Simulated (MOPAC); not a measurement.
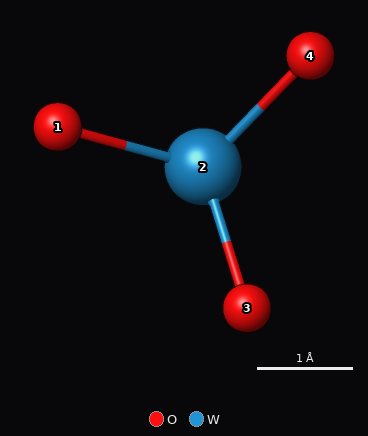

The starting structure (ball-and-stick view, seen on its broad side; atoms are numbered from 1 in the order of the input). Sticks mark near contacts. Bond lengths as drawn: O–W 1.70 to 1.74 Å.

**Run report: WO₃, geometry relaxation (part 1 of 2)**

WO₃, computed with PM6-DH+, closed shell, dispersion DH+ (MOPAC 23.2.5).

The atoms were displaced at random from an optimised geometry.

## The input (o3w.mop)
```
PM6-DH+ MULLIK DISP CHARGE=0 SINGLET GRADIENTS GNORM=0.02 CYCLES=300 AUX(PRECISION=6) THREADS=1
optimise of O3W

O     -0.217754     0.258423     1.561748
W     -0.347946    -0.284529    -0.083083
O      1.077446    -1.133187    -0.439490
O     -0.403900     1.087462    -1.078683
```

Machine: 1 thread of Arm Neoverse N1, 98 GiB of memory available, shared host.

Launched with:
```bash
mopac o3w.mop
```

## Output
```
MOPAC v23.2.5
PM6-DH+ CALCULATION RESULTS

 *  PM6-DH+    - CORRECT DISPERSION AND HYDROGEN BOND TERMS USING PM6-DH+
 *  SINGLET    - SPIN STATE DEFINED AS A SINGLET
 *
 *
 *
 *                 CHARGE ON SYSTEM = 0
 *
 *
 *
 *  THREADS=1  - MULTI-THREADING NOT USED
 *  CYCLES=    - DO A MAXIMUM OF 300 STEPS
 *  GNORM      - EXIT WHEN GRADIENT NORM DROPS BELOW 0.020
 *  AUX        - OUTPUT AUXILIARY INFORMATION
 *  GRADIENTS  - ALL GRADIENTS TO BE PRINTED
 *  DISP       - PRINT DISPERSION AND HYDROGEN BOND ENERGIES
 *  MULLIK     - THE MULLIKEN ANALYSIS TO BE PERFORMED
PM6-DH+ MULLIK DISP CHARGE=0 SINGLET GRADIENTS GNORM=0.02 CYCLES=300 AUX(PRECISION=6) THREADS=1
 optimise of O3W

   ATOM   CHEMICAL          X               Y               Z
  NUMBER   SYMBOL      (ANGSTROMS)     (ANGSTROMS)     (ANGSTROMS)

     1       O         -0.21775400  *   0.25842300  *   1.56174800  *
     2       W         -0.34794600  *  -0.28452900  *  -0.08308300  *
     3       O          1.07744600  *  -1.13318700  *  -0.43949000  *
     4       O         -0.40390000  *   1.08746200  *  -1.07868300  *

          CARTESIAN COORDINATES

    NO.       ATOM           X           Y           Z

     1         O         -0.2178      0.2584      1.5617
     2         W         -0.3479     -0.2845     -0.0831
     3         O          1.0774     -1.1332     -0.4395
     4         O         -0.4039      1.0875     -1.0787

 "Third-Generation Hydrogen-Bonding Corrections for Semiempirical QM Methods and Force Fields"

           Empirical Formula: O3 W  =     4 atoms

      MOLECULAR POINT GROUP   :   C1

 SINGLET STATE CALCULATION

      RHF CALCULATION, NO. OF DOUBLY OCCUPIED LEVELS = 12

          Geometry optimization using EF

          *********************************************
          *                                           *
          *                 WARNING                   *
          *                                           *
          *********************************************

          Dispersion parameters missing for Tungsten

          *********************************************
          *                                           *
          *              END OF WARNING               *
          *                                           *
          *********************************************

          DIAGONAL MATRIX USED AS START HESSIAN
```

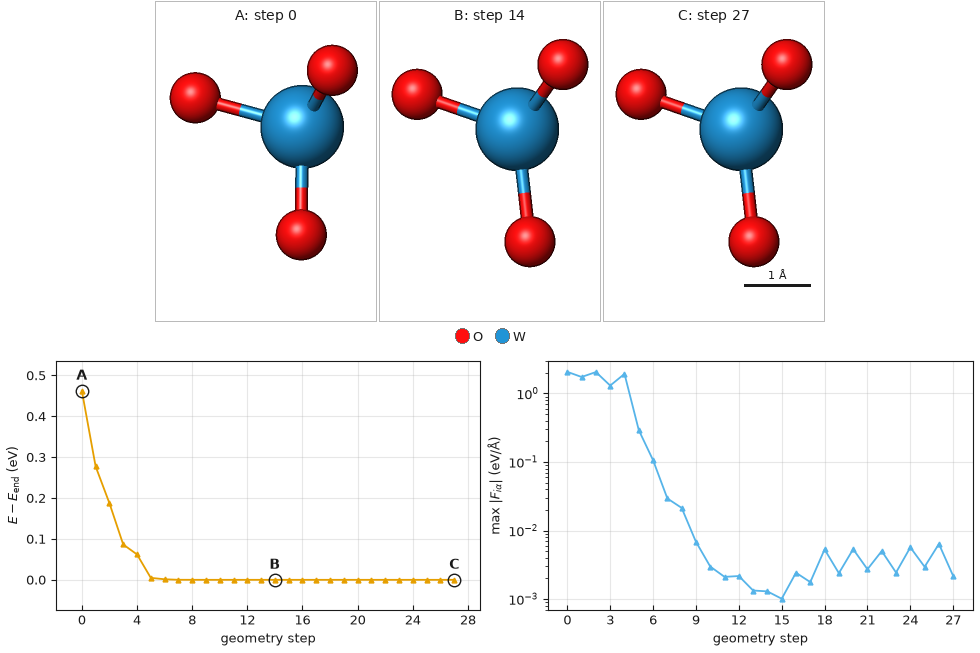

Frames of the relaxation (ball-and-stick view, seen at a tilt) above the curves, on which the letters mark them (steps are counted from 0).

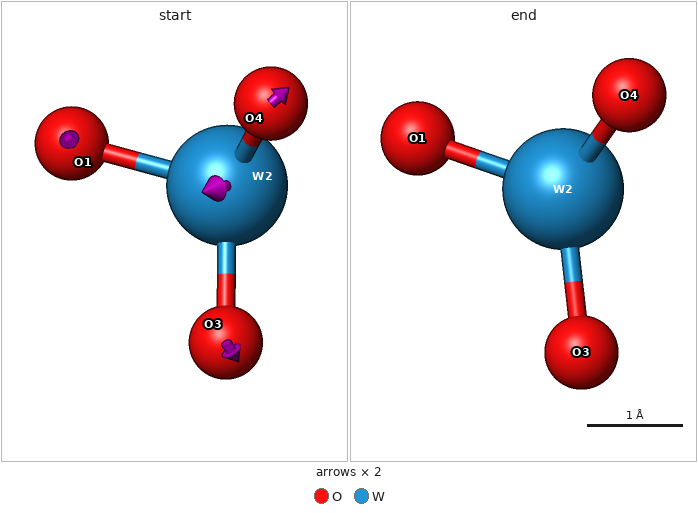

Before (left) and after (right) the relaxation, at one scale (ball-and-stick view, seen at a tilt). The pink arrows give the displacements, magnified 2 times. Over 27 geometry steps the energy falls by 0.463 eV. The largest force component goes from 2.1 to 0.0022 eV/Å. W2 moves most after the best rigid fit: 0.20 Å. Largest moves by element: W 0.20 Å, O 0.14 Å. Distances before and after: W2–O3 1.697 → 1.741 Å. Among the angles that change: O1–W2–O3 107.0° → 116.1°, O1–W2–O4 107.8° → 116.1°. (Atoms are counted from 1 in the order of the input.)

```
 CYCLE:     1 TIME:   0.008 TIME LEFT:  2.00D  GRAD.:   103.363 HEAT: -83.40982
 CYCLE:     2 TIME:   0.008 TIME LEFT:  2.00D  GRAD.:    71.408 HEAT: -87.68131
 CYCLE:     3 TIME:   0.000 TIME LEFT:  2.00D  GRAD.:    62.743 HEAT: -89.75226
 CYCLE:     4 TIME:   0.008 TIME LEFT:  2.00D  GRAD.:    51.532 HEAT: -92.08292
 CYCLE:     5 TIME:   0.000 TIME LEFT:  2.00D  GRAD.:    79.012 HEAT: -92.64222
 CYCLE:     6 TIME:   0.000 TIME LEFT:  2.00D  GRAD.:    11.795 HEAT: -93.96503
 CYCLE:     7 TIME:   0.000 TIME LEFT:  2.00D  GRAD.:     3.176 HEAT: -94.04391
 CYCLE:     8 TIME:   0.000 TIME LEFT:  2.00D  GRAD.:     1.447 HEAT: -94.07318
 CYCLE:     9 TIME:   0.008 TIME LEFT:  2.00D  GRAD.:     0.626 HEAT: -94.07476
 CYCLE:    10 TIME:   0.000 TIME LEFT:  2.00D  GRAD.:     0.276 HEAT: -94.07577
 CYCLE:    11 TIME:   0.000 TIME LEFT:  2.00D  GRAD.:     0.118 HEAT: -94.07594
 CYCLE:    12 TIME:   0.008 TIME LEFT:  2.00D  GRAD.:     0.078 HEAT: -94.07597
 CYCLE:    13 TIME:   0.000 TIME LEFT:  2.00D  GRAD.:     0.089 HEAT: -94.07594
 CYCLE:    14 TIME:   0.000 TIME LEFT:  2.00D  GRAD.:     0.045 HEAT: -94.07598
 CYCLE:    15 TIME:   0.000 TIME LEFT:  2.00D  GRAD.:     0.052 HEAT: -94.07597
 CYCLE:    16 TIME:   0.000 TIME LEFT:  2.00D  GRAD.:     0.039 HEAT: -94.07598
 CYCLE:    17 TIME:   0.008 TIME LEFT:  2.00D  GRAD.:     0.082 HEAT: -94.07593
 CYCLE:    18 TIME:   0.000 TIME LEFT:  2.00D  GRAD.:     0.053 HEAT: -94.07597
 CYCLE:    19 TIME:   0.000 TIME LEFT:  2.00D  GRAD.:     0.158 HEAT: -94.07591
 CYCLE:    20 TIME:   0.000 TIME LEFT:  2.00D  GRAD.:     0.073 HEAT: -94.07598
 CYCLE:    21 TIME:   0.008 TIME LEFT:  2.00D  GRAD.:     0.153 HEAT: -94.07585
 CYCLE:    22 TIME:   0.000 TIME LEFT:  2.00D  GRAD.:     0.078 HEAT: -94.07596
 CYCLE:    23 TIME:   0.000 TIME LEFT:  2.00D  GRAD.:     0.146 HEAT: -94.07592
 CYCLE:    24 TIME:   0.000 TIME LEFT:  2.00D  GRAD.:     0.076 HEAT: -94.07598
 CYCLE:    25 TIME:   0.008 TIME LEFT:  2.00D  GRAD.:     0.160 HEAT: -94.07582
 CYCLE:    26 TIME:   0.000 TIME LEFT:  2.00D  GRAD.:     0.086 HEAT: -94.07596
 CYCLE:    27 TIME:   0.000 TIME LEFT:  2.00D  GRAD.:     0.183 HEAT: -94.07587
 CYCLE:    28 TIME:   0.000 TIME LEFT:  2.00D  GRAD.:     0.070 HEAT: -94.07598

 HEAT OF FORMATION IS ESSENTIALLY STATIONARY

 -------------------------------------------------------------------------------
 PM6-DH+ MULLIK DISP CHARGE=0 SINGLET GRADIENTS GNORM=0.02 CYCLES=300 AUX(PRECISION=6) THREADS=1
 optimise of O3W

     GEOMETRY OPTIMISED USING EIGENVECTOR FOLLOWING (EF).
     SCF FIELD WAS ACHIEVED

                              PM6-DH+ CALCULATION

          FINAL HEAT OF FORMATION =        -94.07598 KCAL/MOL =    -393.61391 KJ/MOL

          TOTAL ENERGY            =     -24064.17425 KCAL/MOL = ELECTRONIC ENERGY + CORE-CORE REPULSION
          ENERGY OF ATOMS         =      23970.24067 KCAL/MOL
                              SUM =        -93.93358 KCAL/MOL
          DISPERSION ENERGY       =         -0.14241 KCAL/MOL
                              SUM =        -94.07598 KCAL/MOL = FINAL HEAT OF FORMATION

          TOTAL ENERGY            =      -1043.52136 EV
          ELECTRONIC ENERGY       =      -2168.83784 EV
          CORE-CORE REPULSION     =       1125.31648 EV
          COSMO AREA              =         98.76 SQUARE ANGSTROMS
          COSMO VOLUME            =         87.13 CUBIC ANGSTROMS

          GRADIENT NORM           =          0.06953          =       0.03476 PER ATOM
          IONIZATION POTENTIAL    =         10.088455 EV
          HOMO LUMO ENERGIES (EV) =        -10.088 -1.502
          NO. OF FILLED LEVELS    =         12
          MOLECULAR WEIGHT        =        231.8482         POINT GROUP:  C3v

          MOLECULAR DIMENSIONS (Angstroms)

            Atom       Atom       Distance
            O     4    O     1     2.95404
            O     3    O     1     2.55789
            O     1    W     2     0.34936

          SCF CALCULATIONS        =         31

          WALL-CLOCK TIME         =      0.078 SECONDS
          COMPUTATION TIME        =      0.073 SECONDS

       FINAL  POINT  AND  DERIVATIVES

   PARAMETER     ATOM    TYPE            VALUE        GRADIENT
      1          1  O    CARTESIAN X    -0.367584      0.010331  KCAL/ANGSTROM
      2          1  O    CARTESIAN Y     0.187031     -0.010447  KCAL/ANGSTROM
      3          1  O    CARTESIAN Z     1.631665      0.001099  KCAL/ANGSTROM
      4          2  W    CARTESIAN X    -0.245645     -0.049971  KCAL/ANGSTROM
      5          2  W    CARTESIAN Y    -0.212168     -0.021856  KCAL/ANGSTROM
      6          2  W    CARTESIAN Z    -0.058356     -0.008046  KCAL/ANGSTROM
      7          3  O    CARTESIAN X     1.037387      0.023972  KCAL/ANGSTROM
      8          3  O    CARTESIAN Y    -1.304323      0.026412  KCAL/ANGSTROM
      9          3  O    CARTESIAN Z    -0.495871      0.002720  KCAL/ANGSTROM
     10          4  O    CARTESIAN X    -0.560796      0.015667  KCAL/ANGSTROM
     11          4  O    CARTESIAN Y     1.084697      0.005888  KCAL/ANGSTROM
     12          4  O    CARTESIAN Z    -1.176039      0.004224  KCAL/ANGSTROM

   ATOM   CHEMICAL          X               Y               Z
  NUMBER   SYMBOL      (ANGSTROMS)     (ANGSTROMS)     (ANGSTROMS)

     1       O         -0.36758382  *   0.18703088  *   1.63166471  *
     2       W         -0.24564480  *  -0.21216763  *  -0.05835607  *
     3       O          1.03738685  *  -1.30432334  *  -0.49587092  *
     4       O         -0.56079633  *   1.08469655  *  -1.17603927  *

                             CARTESIAN COORDINATES

   1    O       -0.367583821     0.187030878     1.631664712
   2    W       -0.245644803    -0.212167626    -0.058356072
   3    O        1.037386847    -1.304323340    -0.495870921
   4    O       -0.560796331     1.084696548    -1.176039270

           Empirical Formula: O3 W  =     4 atoms

      MOLECULAR POINT GROUP   :   C3v

                  EIGENVALUES
 -28.61854 -28.61773 -28.33342 -15.45337 -14.88584 -14.88499 -13.09190 -13.09095
 -12.58525 -10.34314 -10.34310 -10.08846  -1.50199   0.20922   0.20974   1.49520
   2.65702   2.65785   4.97460   5.69829   5.69917

              NET ATOMIC CHARGES AND DIPOLE CONTRIBUTIONS

  ATOM NO.   TYPE          CHARGE      No. of ELECS.   s-Pop       p-Pop       d-Pop
    1          O          -0.249763        6.2498     1.66097     4.58880
    2          W           0.749273        5.2507     0.93997     1.23258     3.07817
    3          O          -0.249749        6.2497     1.66097     4.58878
    4          O          -0.249761        6.2498     1.66097     4.58879
 DIPOLE           X         Y         Z       TOTAL
 POINT-CHG.    -1.015    -0.725    -0.162     1.257
 HYBRID        -1.066    -0.761    -0.170     1.321
 SUM           -2.081    -1.486    -0.332     2.578

          ATOMIC ORBITAL ELECTRON POPULATIONS

     Atom    s        px        py        pz      x^2-y^2     xz        z^2       yz        xy
    1  O   1.66097   1.42563   1.53355   1.62961
    2  W   0.93997   0.37628   0.41098   0.44533   0.67194   0.70460   0.58354   0.65228   0.46582
    3  O   1.66097   1.56080   1.45303   1.57495
    4  O   1.66097   1.41004   1.60283   1.57593

           MULLIKEN POPULATION ANALYSIS

        MULLIKEN POPULATIONS AND CHARGES

      NO.  ATOM   POPULATION      CHARGE
        1    O     6.308693     -0.308693
        2    W     5.073941      0.926059
        3    O     6.308676     -0.308676
        4    O     6.308690     -0.308690

 *                    *
 * JOB ENDED NORMALLY *
 *                    *

 TOTAL JOB TIME:             0.08 SECONDS

 == MOPAC DONE ==
```

## Trajectory as extended XYZ (Å, eV, eV/Å), 28 frames, from step=0 to step=27
```
4
Properties=species:S:1:pos:R:3:forces:R:3 step=0 energy=-3.61699
O    -0.2178    0.2584    1.5617   -0.7384  -0.1696   0.9681
W    -0.3479   -0.2845   -0.0831   -0.0244   0.3918   1.7120
O     1.0774   -1.1332   -0.4395    1.6736  -2.0678  -0.7970
O    -0.4039    1.0875   -1.0787   -0.9108   1.8457  -1.8831
4
Properties=species:S:1:pos:R:3:forces:R:3 step=1 energy=-3.80222
O    -0.2381    0.2468    1.5856   -0.5918  -0.1609   0.5984
W    -0.3467   -0.2826   -0.0648    1.6778   1.7401  -0.9368
O     1.1079   -1.1701   -0.4652   -0.4507  -0.5945  -0.1017
O    -0.4181    1.1295   -1.1389   -0.6354  -0.9847   0.4401
```
